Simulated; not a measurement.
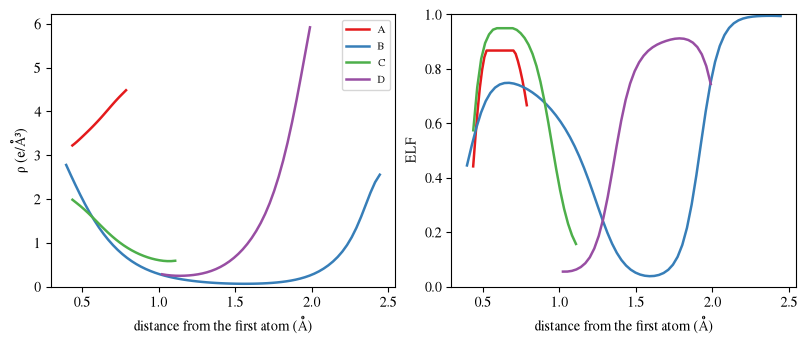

Figure 1: C₃H₄FeN₃O₂···H₂O (charge −1, quintet). Electron density and electron localisation function along straight lines between neighbouring atoms. The curves leave out the atomic cores.

Geometry: PBE0-D4/def2-SVPD.

All numbers below come from UKS PBE0-D4/def2-TZVPD.

```xyz
16

Fe   -0.6698    0.0032   -0.0263
O    -0.8301   -0.1339    2.3041
H    -0.2924   -0.9279    2.4215
H    -1.7496   -0.4154    2.3723
O    -0.6824    0.1421   -2.3623
H    -0.1251    0.9277   -2.4400
H    -1.5900    0.4385   -2.4938
O     3.4343   -0.0120    0.1198
H     2.8345   -0.7592    0.2417
H     2.8504    0.7395   -0.0440
C    -2.7322    0.0059   -0.0777
N    -3.8995    0.0008   -0.0851
C     0.5052    1.7103   -0.2254
N     1.2592    2.5411   -0.5477
C     0.4793   -1.7117    0.2408
N     1.2083   -2.5489    0.6021
```

Which curve belongs to which contact (C–Fe, C–N, Fe–O and N–H)? The first atom named is at distance zero.

Answer. Curve A: C–N (1.17 Å): ρ at the midpoint is about 3.7 e/Å³; the ELF peaks at about 0.85 between the atoms: a short, multiple covalent bond. Curve B: N16···H9 (2.44 Å): the density falls to about 0.06 e/Å³ on the way; the ELF dips to about 0.05 between them: by its geometry a hydrogen bond between the two molecules, with no shared pair. Curve C: C–Fe (2.06 Å): ρ at the midpoint is about 0.59 e/Å³; the ELF peaks at about 0.95 in the valence shell of C, 0.6 Å from its nucleus, and is about 0.30 at the midpoint. Curve D: Fe–O (2.34 Å): ρ at the midpoint is about 0.25 e/Å³; the ELF is about 0.10 at the midpoint.

The PBE0-D4/def2-TZVPD single point behind this (16 atoms in its input) took 1.9 min of wall time on 4 threads of Intel Xeon 6975P-C. The command was `dft run in.yaml --threads 4 --pin off --events-out ev --progress --plain --max-ram 8704MiB`. The host was shared, so the time is rough. The program was a development build.
